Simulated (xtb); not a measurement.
# A workflow on C2H6GeOSi (SMILES C1=C[SiH2][GeH2][O]1)

Aim: an optimisation with harmonic vibrations (singlet C2H6GeOSi, GFN-FF), then an optimisation with harmonic vibrations (doublet C2HF2, GFN-FF), then an optimisation with harmonic vibrations (doublet C4H7F2GeOSi, GFN-FF) of C2H6GeOSi and its partners. 

Program for the calculation: xtb 6.7.1 later snapshot.

### 1 The system as given

The species is C2H6GeOSi (11 atoms), meant as a singlet with charge 0. SMILES: `C1=C[SiH2][GeH2][O]1`. The shape comes from GFN2-xTB, which is rough for such elements, and wasn't checked as a minimum. The run starts from this shape.

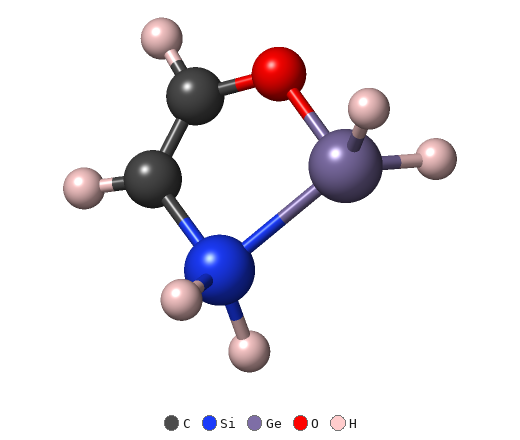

Viewed from a chosen angle; carbon dark grey, silicon blue, germanium purple, oxygen red, hydrogen pink.

### 2 An optimisation with harmonic vibrations at GFN-FF (ALPB aniline) (run 1)

Contents of input.xyz:

```xyz
11
C2H6GeOSi
C     -0.59339000     1.39235000     0.00077000
C     -0.34190000     0.75480000     1.15612000
Si     0.38432000    -0.94724000     1.00504000
Ge     0.35970000    -0.79017000    -1.35475000
O     -0.37258000     0.92319000    -1.21247000
H     -1.01907000     2.39484000    -0.01272000
H     -0.56896000     1.25105000     2.08507000
H     -0.45850000    -2.05993000     1.45573000
H      1.75714000    -1.11736000     1.49239000
H      1.51534000    -0.43791000    -2.28546000
H     -0.66210000    -1.36362000    -2.32971000
```

Command:

```sh
$ xtb input.xyz --alpb aniline --gff --ohess tight | tee xtb.out
```

The program printed:

```text
* xtb version 6.7.1
[...]
      * Solvation model:               ALPB
        Solvent                        aniline
[...]
        Solvent mass                       9.3130E+01 g/mol
[...]
   *** GEOMETRY OPTIMIZATION CONVERGED AFTER 12 ITERATIONS ***
[...]
         ::                     SUMMARY                     ::
         :::::::::::::::::::::::::::::::::::::::::::::::::::::
         :: total energy              -1.409212331485 Eh    ::
         :: total w/o Gsolv           -1.400531880787 Eh    ::
         :: w/o Gsasa/hb/shift        -1.403949122532 Eh    ::
         :: gradient norm              0.000131100065 Eh/a0 ::
         ::.................................................::
         :: bond energy               -1.447079348664 Eh    ::
         :: angle energy               0.033991478203 Eh    ::
         :: torsion energy             0.001691936203 Eh    ::
         :: repulsion energy           0.072682146898 Eh    ::
         :: electrostat energy        -0.056015306575 Eh    ::
         :: dispersion energy         -0.005936175999 Eh    ::
         :: HB energy                  0.000000000000 Eh    ::
         :: XB energy                  0.000000000000 Eh    ::
         :: bonded atm energy          0.000133389146 Eh    ::
         :: external energy            0.000000000000 Eh    ::
[...]
          | TOTAL ENERGY               -1.409212329337 Eh   |
          | TOTAL ENTHALPY             -1.337113987390 Eh   |
          | TOTAL FREE ENERGY          -1.378385185272 Eh   |
          | GRADIENT NORM               0.000131098634 Eh/α |
[...]
[WARNING] Runtime exception occurred
-1- gfnff_setup: Could not read topology file.
########################################################################
[...]
```

Standard error:

```text
normal termination of xtb
```

It also wrote xtbopt.xyz:

```text
11
 energy: -1.409212331485 gnorm: 0.000131100065 xtb: 6.7.1
C           -0.57283983343098        1.34257232600619       -0.01044162354772
C           -0.28943193005053        0.63792244399283        1.09444654275917
Si           0.42821085766361       -1.04633872786925        0.91329987735297
Ge           0.32875199678977       -0.71478723886250       -1.45491555717716
O           -0.37223134763055        0.91947560206138       -1.31272365442483
H           -0.99735934163025        2.33739103475314        0.07399378595440
H           -0.46719870122236        1.02202270356625        2.08047272746406
H           -0.53078071090703       -1.84331954523462        1.68756105921927
H            1.64377253157686       -0.92151227128895        1.72584265353663
H            1.50907679023280       -0.39898288842134       -2.37413808256979
H           -0.67997031135645       -1.33444343868564       -2.42338772856703
```

It took 0.047 s on 1 thread of Arm Neoverse N1, shared host.

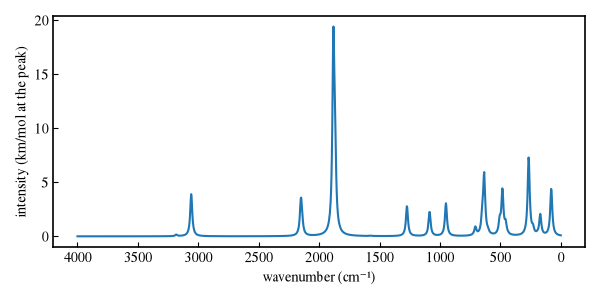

Harmonic infrared spectrum, unscaled, lines broadened by 10 cm⁻¹.

### 3 C2HF2: an optimisation with harmonic vibrations at GFN-FF (ALPB aniline) (run 2)

Contents of xtb.inp:

```
$chrg 0
$spin 1
$end
```

Contents of geom.xyz:

```xyz
5

F     -1.049400     0.476000    -1.486200
C     -0.104000    -0.180300    -0.893200
C      0.314100    -0.175100     0.351300
F     -0.242000     0.599600     1.294700
H      1.131100    -0.793900     0.692000
```

Command:

```sh
$ xtb geom.xyz --gfnff --alpb aniline -I xtb.inp --ohess tight > xtb.out 2> xtb.err
```

The program printed:

```text
* xtb version 6.7.1
[...]
      * Solvation model:               ALPB
        Solvent                        aniline
[...]
        Solvent mass                       9.3130E+01 g/mol
[...]
   *** GEOMETRY OPTIMIZATION CONVERGED AFTER 10 ITERATIONS ***
[...]
         ::                     SUMMARY                     ::
         :::::::::::::::::::::::::::::::::::::::::::::::::::::
         :: total energy              -0.714722788587 Eh    ::
         :: total w/o Gsolv           -0.710223972889 Eh    ::
         :: w/o Gsasa/hb/shift        -0.713516235909 Eh    ::
         :: gradient norm              0.000340581544 Eh/a0 ::
         ::.................................................::
         :: bond energy               -0.721209013431 Eh    ::
         :: angle energy               0.000414792736 Eh    ::
         :: torsion energy             0.000000069415 Eh    ::
         :: repulsion energy           0.040192874198 Eh    ::
         :: electrostat energy        -0.028195792944 Eh    ::
         :: dispersion energy         -0.001059650628 Eh    ::
         :: HB energy                  0.000000000000 Eh    ::
         :: XB energy                  0.000000000000 Eh    ::
         :: bonded atm energy         -0.000367252235 Eh    ::
         :: external energy            0.000000000000 Eh    ::
[...]
          | TOTAL ENERGY               -0.714722788644 Eh   |
          | TOTAL ENTHALPY             -0.687101916791 Eh   |
          | TOTAL FREE ENERGY          -0.719568317080 Eh   |
          | GRADIENT NORM               0.000340580843 Eh/α |
[...]
[WARNING] Runtime exception occurred
-1- gfnff_setup: Could not read topology file.
########################################################################
[...]
```

Standard error:

```text
normal termination of xtb
```

It also wrote vibspectrum:

```text
$vibrational spectrum
#  mode     symmetry     wave number   IR intensity    selection rules
#                         cm**(-1)      (km*mol⁻¹)        IR
     1                      -0.00         0.00000          -
     2                      -0.00         0.00000          -
     3                      -0.00         0.00000          -
     4                      -0.00         0.00000          -
     5                       0.00         0.00000          -
     6                       0.00         0.00000          -
     7        a            141.69         1.08105         YES
     8        a            206.03        16.81916         YES
     9        a            404.91         6.20922         YES
    10        a            578.15         4.16236         YES
    11        a            879.98        12.09616         YES
    12        a           1064.94         3.33270         YES
    13        a           1354.98         6.60722         YES
    14        a           1681.28         2.45487         YES
    15        a           3110.08       115.07285         YES
$end
```

It also wrote xtbopt.xyz:

```text
5
 energy: -0.714722788587 gnorm: 0.000340581544 xtb: 6.7.1
F           -1.03079712263085        0.42482078267161       -1.60457316037862
C           -0.15198601108878       -0.12322656132159       -0.83898944485642
C            0.30052675544786       -0.14905272004234        0.39460673974085
F           -0.19589258198861        0.57761077893486        1.35867144335801
H            1.12794842985391       -0.80385261324949        0.64888437693246
```

Wall time 0.027 s (1 thread of Arm Neoverse N1, shared host).

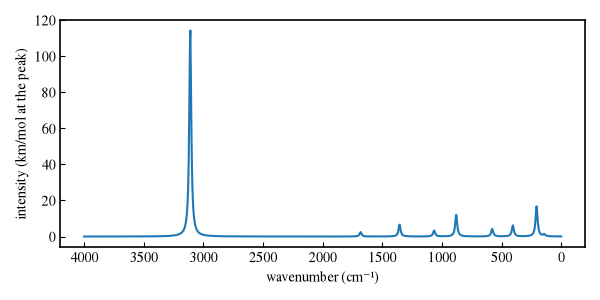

Harmonic infrared spectrum, unscaled, lines broadened by 10 cm⁻¹.

### 4 C4H7F2GeOSi: an optimisation with harmonic vibrations at GFN-FF (ALPB aniline) (run 3)

Contents of .CHRG:

```
0
```

Contents of .UHF:

```
1
```

Contents of start.xyz:

```xyz
16
start
C     -0.59339000     1.39235000     0.00077000
C     -0.34190000     0.75480000     1.15612000
Si     0.38432000    -0.94724000     1.00504000
Ge     0.35970000    -0.79017000    -1.35475000
O     -0.37258000     0.92319000    -1.21247000
H     -1.01907000     2.39484000    -0.01272000
H     -0.56896000     1.25105000     2.08507000
H     -0.45850000    -2.05993000     1.45573000
H      1.75714000    -1.11736000     1.49239000
H      1.51534000    -0.43791000    -2.28546000
H     -0.66210000    -1.36362000    -2.32971000
F      1.49979000    -6.98284000    -1.04565000
C      1.55459000    -6.16627000    -2.04884000
C      1.14659000    -4.92620000    -2.18800000
F      0.54574000    -4.25019000    -1.19734000
H      1.26951000    -4.37424000    -3.10817000
```

Command:

```sh
$ xtb start.xyz --ohess tight --alpb aniline --gff > xtb.out 2> xtb.err
```

The program printed:

```text
* xtb version 6.7.1
[...]
      * Solvation model:               ALPB
        Solvent                        aniline
[...]
        Solvent mass                       9.3130E+01 g/mol
[...]
   *** GEOMETRY OPTIMIZATION CONVERGED AFTER 74 ITERATIONS ***
[...]
         ::                     SUMMARY                     ::
         :::::::::::::::::::::::::::::::::::::::::::::::::::::
         :: total energy              -2.128565543163 Eh    ::
         :: total w/o Gsolv           -2.113821265536 Eh    ::
         :: w/o Gsasa/hb/shift        -2.120211900140 Eh    ::
         :: gradient norm              0.000398847427 Eh/a0 ::
         ::.................................................::
         :: bond energy               -2.168299782259 Eh    ::
         :: angle energy               0.034395969048 Eh    ::
         :: torsion energy             0.001688365846 Eh    ::
         :: repulsion energy           0.113481267737 Eh    ::
         :: electrostat energy        -0.085598530181 Eh    ::
         :: dispersion energy         -0.009144216181 Eh    ::
         :: HB energy                 -0.000024884642 Eh    ::
         :: XB energy                  0.000000000000 Eh    ::
         :: bonded atm energy         -0.000319454903 Eh    ::
         :: external energy            0.000000000000 Eh    ::
[...]
          | TOTAL ENERGY               -2.128565541638 Eh   |
          | TOTAL ENTHALPY             -2.026958689670 Eh   |
          | TOTAL FREE ENERGY          -2.086481219620 Eh   |
          | GRADIENT NORM               0.000398850269 Eh/α |
[...]
[WARNING] Runtime exception occurred
-1- gfnff_setup: Could not read topology file.
########################################################################
[...]
```

Standard error:

```text
normal termination of xtb
```

It took 0.11 s on 1 thread of Arm Neoverse N1, shared host.

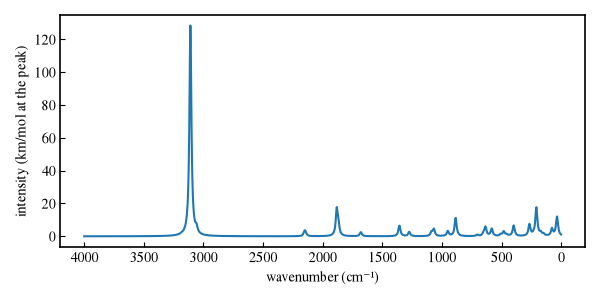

Harmonic infrared spectrum, unscaled, lines broadened by 10 cm⁻¹.

### 5 Outcome

```
                                          quantity          value
     run 1, GFN-FF: steric energy (arbitrary zero)    -1.40921 Eh
run 1, GFN-FF: dipole moment (from atomic charges)         2.70 D
                  run 1, GFN-FF: dispersion energy  -15.59 kJ/mol
         run 1, GFN-FF: solvent term in the energy   -22.8 kJ/mol
         run 1, GFN-FF: lowest harmonic wavenumber        79 cm⁻¹
        run 1, GFN-FF: highest harmonic wavenumber      3182 cm⁻¹
                  run 1, GFN-FF: zero-point energy   165.6 kJ/mol
             C2HF2: steric energy (arbitrary zero)    -0.71472 Eh
        C2HF2: dipole moment (from atomic charges)         2.29 D
                          C2HF2: dispersion energy   -2.78 kJ/mol
                 C2HF2: solvent term in the energy   -11.8 kJ/mol
                 C2HF2: lowest harmonic wavenumber       142 cm⁻¹
                C2HF2: highest harmonic wavenumber      3110 cm⁻¹
                          C2HF2: zero-point energy    58.0 kJ/mol
       C4H7F2GeOSi: steric energy (arbitrary zero)    -2.12857 Eh
  C4H7F2GeOSi: dipole moment (from atomic charges)         4.34 D
                    C4H7F2GeOSi: dispersion energy  -24.01 kJ/mol
           C4H7F2GeOSi: solvent term in the energy   -38.7 kJ/mol
           C4H7F2GeOSi: lowest harmonic wavenumber         9 cm⁻¹
          C4H7F2GeOSi: highest harmonic wavenumber      3182 cm⁻¹
                    C4H7F2GeOSi: zero-point energy   224.6 kJ/mol
```

**Reading.** All 27 modes (run 1, GFN-FF) are real, so the shape is a minimum at this level. All 9 modes (C2HF2) are real, so the shape is a minimum at this level. All 42 modes (C4H7F2GeOSi) are real, though the softest (9 cm⁻¹) is within numerical noise.
